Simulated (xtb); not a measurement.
**Geometry relaxation of CH4BClOSn (part 1 of 4)**

The run: geometry relaxation of CH4BClOSn. Method and program: GFN2-xTB (xtb 6.7.1).

The geometry comes from this level: PBE0-D4/def2-TZVP.

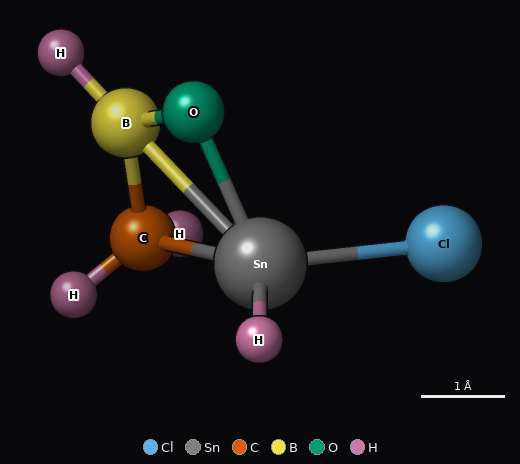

**Figure 1.** The starting structure (ball-and-stick view, seen at a tilt). Sticks mark near contacts.

Input file (mol.xyz):
```
9
start
Cl    -1.51520     0.91630    -2.51330
Sn     0.14450     0.88130    -0.88950
C      0.47360    -0.98000     0.09790
B     -0.33360    -0.26300     1.28690
O     -0.73160     0.98180     0.94710
H      1.14240     2.22250    -1.20320
H     -0.03480    -1.81340    -0.39060
H      1.51230    -1.25720     0.28220
H     -0.56920    -0.73480     2.36530
```

File input.inp:
```
$chrg 0
$spin 0
$end
```

Machine: 1 thread of Intel Xeon (Sapphire Rapids), 64 GiB of memory available, shared host.

Command:
```bash
xtb mol.xyz --gfn 2 --ohess vtight --input input.inp > xtb.out
```

What the program printed:
```
* xtb version 6.7.1
   ID    Z sym.   atoms
    1   17 Cl     1
    2   50 Sn     2
    3    6 C      3
    4    5 B      4
    5    8 O      5
    6    1 H      6-9

           -------------------------------------------------
          |                Calculation Setup                |
           -------------------------------------------------

          program call               : xtb mol.xyz --gfn 2 --ohess vtight --input input.inp
          coordinate file            : mol.xyz
          omp threads                :                     1

           -------------------------------------------------
          |                 G F N 2 - x T B                 |
           -------------------------------------------------

      * Hamiltonian:
        H0-scaling (s, p, d)           1.850000    2.230000    2.230000
        zeta-weighting                 0.500000
      * Dispersion:
        s8                             2.700000
        a1                             0.520000
        a2                             5.000000
        s9                             5.000000
      * Repulsion:
        kExp                           1.500000    1.000000
        rExp                           1.000000
      * Coulomb:
        alpha                          2.000000
        third order                    shell-resolved
        anisotropic                    true
        a3                             3.000000
        a5                             4.000000
        cn-shift                       1.200000
        cn-exp                         4.000000
        max-rad                        5.000000

          ...................................................
          :                      SETUP                      :
          :.................................................:
          :  # basis functions                  36          :
          :  # atomic orbitals                  34          :
          :  # shells                           16          :
          :  # electrons                        28          :
          :  max. iterations                   250          :
          :  Hamiltonian                  GFN2-xTB          :
          :  restarted?                      false          :
          :  GBSA solvation                  false          :
          :  PC potential                    false          :
          :  electronic temp.          300.0000000     K    :
          :  accuracy                    1.0000000          :
          :  -> integral cutoff          0.2500000E+02      :
          :  -> integral neglect         0.1000000E-07      :
          :  -> SCF convergence          0.1000000E-05 Eh   :
          :  -> wf. convergence          0.1000000E-03 e    :
          :  Broyden damping             0.4000000          :
          :  net charge                          0          :
          :  unpaired electrons                  0          :
          ...................................................

 iter      E             dE          RMSdq      gap      omega  full diag
   1    -15.2647166 -0.152647E+02  0.151E+01    2.55       0.0  T
   2    -14.8883784  0.376338E+00  0.226E+01    2.95       1.0  T
   3    -16.1498144 -0.126144E+01  0.919E+00    4.07       1.0  T
   4    -16.2057999 -0.559854E-01  0.432E+00    3.21       1.0  T
   5    -16.2121027 -0.630283E-02  0.338E+00    3.65       1.0  T
   6    -16.2382701 -0.261674E-01  0.987E-01    3.48       1.0  T
   7    -16.2396840 -0.141391E-02  0.264E-01    3.46       1.0  T
   8    -16.2394218  0.262209E-03  0.299E-01    3.46       1.0  T
   9    -16.2397068 -0.285035E-03  0.124E-01    3.46       1.0  T
  10    -16.2397163 -0.946034E-05  0.614E-02    3.47       1.0  T
  11    -16.2397278 -0.115025E-04  0.261E-02    3.46       1.3  T
  12    -16.2397300 -0.216808E-05  0.209E-02    3.46       1.6  T
  13    -16.2397307 -0.705684E-06  0.883E-03    3.46       3.8  T
  14    -16.2397306  0.544762E-07  0.619E-03    3.46       5.4  T
  15    -16.2397307 -0.132306E-06  0.175E-03    3.46      19.1  T
  16    -16.2397308 -0.143314E-07  0.138E-03    3.46      24.2  T
  17    -16.2397308 -0.235119E-08  0.670E-04    3.46      49.8  T
  18    -16.2397308 -0.141489E-08  0.208E-04    3.46     160.0  T

   *** convergence criteria satisfied after 18 iterations ***

         #    Occupation            Energy/Eh            Energy/eV
      -------------------------------------------------------------
         1        2.0000           -1.0508709             -28.5957
       ...           ...                  ...                  ...
         8        2.0000           -0.4775095             -12.9937
         9        2.0000           -0.4759998             -12.9526
        10        2.0000           -0.4585498             -12.4778
        11        2.0000           -0.4436151             -12.0714
        12        2.0000           -0.4385505             -11.9336
        13        2.0000           -0.4256394             -11.5822
        14        2.0000           -0.4113289             -11.1928 (HOMO)
        15                         -0.2841516              -7.7322 (LUMO)
        16                         -0.2088905              -5.6842
        17                         -0.1787576              -4.8642
        18                         -0.1292755              -3.5178
        19                         -0.0842682              -2.2931
       ...                                ...                  ...
        34                          0.6647580              18.0890
      -------------------------------------------------------------
                  HL-Gap            0.1271773 Eh            3.4607 eV
             Fermi-level           -0.3477402 Eh           -9.4625 eV

 SCC (total)                   0 d,  0 h,  0 min,  0.007 sec
 SCC setup                      ...        0 min,  0.000 sec (  1.081%)
 Dispersion                     ...        0 min,  0.000 sec (  0.472%)
 classical contributions        ...        0 min,  0.000 sec (  0.190%)
 integral evaluation            ...        0 min,  0.001 sec ( 13.191%)
 iterations                     ...        0 min,  0.004 sec ( 60.199%)
 molecular gradient             ...        0 min,  0.002 sec ( 23.625%)
 printout                       ...        0 min,  0.000 sec (  1.136%)

         :::::::::::::::::::::::::::::::::::::::::::::::::::::
         ::                     SUMMARY                     ::
         :::::::::::::::::::::::::::::::::::::::::::::::::::::
         :: total energy             -16.162188944351 Eh    ::
         :: gradient norm              0.051094242567 Eh/a0 ::
         :: HOMO-LUMO gap              3.460669583167 eV    ::
         ::.................................................::
         :: SCC energy               -16.239724143314 Eh    ::
         :: -> isotropic ES            0.048755892290 Eh    ::
         :: -> anisotropic ES         -0.000366403967 Eh    ::
         :: -> anisotropic XC          0.001729830732 Eh    ::
         :: -> dispersion             -0.006072018974 Eh    ::
         :: repulsion energy           0.077535198963 Eh    ::
         :: add. restraining           0.000000000000 Eh    ::
         :: total charge              -0.000000000000 e     ::
         :::::::::::::::::::::::::::::::::::::::::::::::::::::

      -----------------------------------------------------------
     |                   =====================                   |
     |                        A N C O P T                        |
     |                   =====================                   |
     |               Approximate Normal Coordinate               |
     |                Rational Function Optimizer                |
      -----------------------------------------------------------
      -----------------------------------------------------------
     |                   =====================                   |
     |                        A N C O P T                        |
     |                   =====================                   |
     |               Approximate Normal Coordinate               |
     |                Rational Function Optimizer                |
      -----------------------------------------------------------

          ...................................................
          :                      SETUP                      :
          :.................................................:
          :   optimization level         verytight          :
          :   max. optcycles                   200          :
          :   ANC micro-cycles                  20          :
          :   degrees of freedom                21          :
          :.................................................:
          :   RF solver                   davidson          :
          :   write xtbopt.log                true          :
          :   linear?                        false          :
          :   energy convergence         0.1000000E-06 Eh   :
          :   grad. convergence          0.2000000E-03 Eh/α :
          :   maxmium RF displ.          1.0000000          :
          :   Hlow (freq-cutoff)         0.1000000E-01      :
          :   Hmax (freq-cutoff)         5.0000000          :
          :   S6 in model hess.         20.0000000          :
          ...................................................

generating ANC from exact Hessian ...
Using Lindh-Hessian (1995)
 Shifting diagonal of input Hessian by    9.2997742200583017E-003
 Lowest  eigenvalues of input Hessian
    0.000000    0.000000    0.000000    0.000000    0.000000    0.000000
    0.010000    0.010515    0.011318    0.011856    0.016303    0.022144
    0.030238    0.034979    0.062076    0.068691    0.080993    0.113059
 Highest eigenvalues
    0.322082    0.409916    0.730365    1.040653    1.064289    1.451415

........................................................................
.............................. CYCLE    1 ..............................
........................................................................

 iter      E             dE          RMSdq      gap      omega  full diag
   1    -16.2397308 -0.162397E+02  0.893E-05    3.46       0.0  T
   2    -16.2397308  0.747846E-11  0.606E-05    3.46     550.5  T
   3    -16.2397308 -0.150706E-10  0.629E-05    3.46     530.1  T
     SCC iter.                  ...        0 min,  0.001 sec
     gradient                   ...        0 min,  0.002 sec
 * total energy  :   -16.1621889 Eh     change       -0.1384990E-09 Eh
   gradient norm :     0.0510938 Eh/α   predicted     0.0000000E+00 (-100.00%)
   displ. norm   :     0.2906891 α      lambda       -0.8419190E-02
   maximum displ.:     0.1599705 α      in ANC's #4, #9, #14, ...

........................................................................
.............................. CYCLE    2 ..............................
........................................................................

 iter      E             dE          RMSdq      gap      omega  full diag
   1    -16.2444524 -0.162445E+02  0.165E+00    2.90       0.0  T
   2    -16.2439428  0.509649E-03  0.104E+00    2.85       1.0  T
   3    -16.2426741  0.126865E-02  0.909E-01    2.79       1.0  T
   4    -16.2457169 -0.304281E-02  0.343E-01    2.84       1.0  T
   5    -16.2458284 -0.111466E-03  0.902E-02    2.82       1.0  T
   6    -16.2458332 -0.476951E-05  0.963E-02    2.83       1.0  T
   7    -16.2458404 -0.721292E-05  0.494E-02    2.82       1.0  T
   8    -16.2458442 -0.381646E-05  0.165E-02    2.82       2.0  T
   9    -16.2458447 -0.498413E-06  0.130E-02    2.82       2.6  T
  10    -16.2458450 -0.302268E-06  0.419E-03    2.82       8.0  T
  11    -16.2458450 -0.333580E-07  0.181E-03    2.82      18.4  T
  12    -16.2458450 -0.534394E-08  0.551E-04    2.82      60.5  T
  13    -16.2458450 -0.731788E-09  0.377E-04    2.82      88.3  T
     SCC iter.                  ...        0 min,  0.003 sec
     gradient                   ...        0 min,  0.002 sec
 * total energy  :   -16.1674582 Eh     change       -0.5269273E-02 Eh
   gradient norm :     0.0291354 Eh/α   predicted    -0.4565303E-02 ( -13.36%)
   displ. norm   :     0.3148332 α      lambda       -0.4639134E-02
   maximum displ.:     0.1617130 α      in ANC's #9, #3, #4, ...

........................................................................
.............................. CYCLE    3 ..............................
........................................................................

 iter      E             dE          RMSdq      gap      omega  full diag
   1    -16.2475843 -0.162476E+02  0.151E+00    2.22       0.0  T
   2    -16.2449408  0.264351E-02  0.987E-01    2.22       1.0  T
   3    -16.2467910 -0.185017E-02  0.108E+00    2.21       1.0  T
   4    -16.2494950 -0.270402E-02  0.343E-01    2.24       1.0  T
   5    -16.2497041 -0.209108E-03  0.976E-02    2.21       1.0  T
   6    -16.2497138 -0.972155E-05  0.734E-02    2.22       1.0  T
   7    -16.2497229 -0.905470E-05  0.307E-02    2.22       1.1  T
   8    -16.2497246 -0.171098E-05  0.101E-02    2.22       3.3  T
   9    -16.2497247 -0.132018E-06  0.936E-03    2.22       3.6  T
  10    -16.2497248 -0.377378E-07  0.874E-03    2.22       3.8  T
  11    -16.2497249 -0.141759E-06  0.213E-03    2.22      15.7  T
  12    -16.2497249 -0.317774E-08  0.857E-04    2.22      38.9  T
  13    -16.2497249 -0.117765E-08  0.296E-04    2.22     112.5  T
     SCC iter.                  ...        0 min,  0.003 sec
     gradient                   ...        0 min,  0.002 sec
 * total energy  :   -16.1693363 Eh     change       -0.1878062E-02 Eh
   gradient norm :     0.0203556 Eh/α   predicted    -0.2549480E-02 (  35.75%)
   displ. norm   :     0.2136547 α      lambda       -0.2096564E-02
   maximum displ.:     0.1027694 α      in ANC's #6, #4, #7, ...

........................................................................
.............................. CYCLE    4 ..............................
........................................................................

 iter      E             dE          RMSdq      gap      omega  full diag
   1    -16.2512394 -0.162512E+02  0.808E-01    2.10       0.0  T
   2    -16.2509686  0.270774E-03  0.378E-01    2.13       1.0  T
   3    -16.2492807  0.168787E-02  0.830E-01    2.10       1.0  T
   4    -16.2513201 -0.203933E-02  0.195E-01    2.11       1.0  T
   5    -16.2514410 -0.120881E-03  0.699E-02    2.12       1.0  T
   6    -16.2514562 -0.152166E-04  0.277E-02    2.12       1.2  T
   7    -16.2514566 -0.456536E-06  0.173E-02    2.12       1.9  T
   8    -16.2514572 -0.579495E-06  0.674E-03    2.12       4.9  T
   9    -16.2514573 -0.532699E-07  0.386E-03    2.12       8.6  T
  10    -16.2514573 -0.346977E-07  0.241E-03    2.12      13.8  T
  11    -16.2514573 -0.917195E-08  0.903E-04    2.12      36.9  T
  12    -16.2514573 -0.151131E-08  0.270E-04    2.12     123.5  T
     SCC iter.                  ...        0 min,  0.003 sec
     gradient                   ...        0 min,  0.002 sec
 * total energy  :   -16.1700803 Eh     change       -0.7440673E-03 Eh
   gradient norm :     0.0128280 Eh/α   predicted    -0.1096135E-02 (  47.32%)
   displ. norm   :     0.1508128 α      lambda       -0.9057025E-03
   maximum displ.:     0.1079003 α      in ANC's #4, #6, #3, ...

........................................................................
.............................. CYCLE    5 ..............................
........................................................................

 iter      E             dE          RMSdq      gap      omega  full diag
   1    -16.2512521 -0.162513E+02  0.463E-01    2.14       0.0  T
   2    -16.2512815 -0.294012E-04  0.308E-01    2.15       1.0  T
   3    -16.2512525  0.289821E-04  0.233E-01    2.13       1.0  T
   4    -16.2512956 -0.430625E-04  0.698E-02    2.14       1.0  T
   5    -16.2513062 -0.106512E-04  0.381E-02    2.14       1.0  T
   6    -16.2513112 -0.494751E-05  0.255E-02    2.14       1.3  T
   7    -16.2513118 -0.643099E-06  0.220E-02    2.14       1.5  T
   8    -16.2513124 -0.611067E-06  0.141E-02    2.14       2.4  T
   9    -16.2513127 -0.257556E-06  0.790E-03    2.14       4.2  T
  10    -16.2513127  0.139746E-09  0.544E-03    2.14       6.1  T
  11    -16.2513128 -0.613439E-07  0.637E-04    2.14      52.3  T
  12    -16.2513128 -0.283080E-09  0.210E-04    2.14     159.1  T
     SCC iter.                  ...        0 min,  0.003 sec
     gradient                   ...        0 min,  0.002 sec
 * total energy  :   -16.1704266 Eh     change       -0.3462664E-03 Eh
   gradient norm :     0.0077112 Eh/α   predicted    -0.4631516E-03 (  33.76%)
   displ. norm   :     0.0854207 α      lambda       -0.3023645E-03
   maximum displ.:     0.0416440 α      in ANC's #3, #2, #9, ...

........................................................................
.............................. CYCLE    6 ..............................
........................................................................
```

The xtb run behind this (9 atoms in its input) needed 0.38 s (wall time) on one thread of Intel Xeon Platinum 8488C (Sapphire Rapids). The machine was shared with other jobs, which can slow a run.
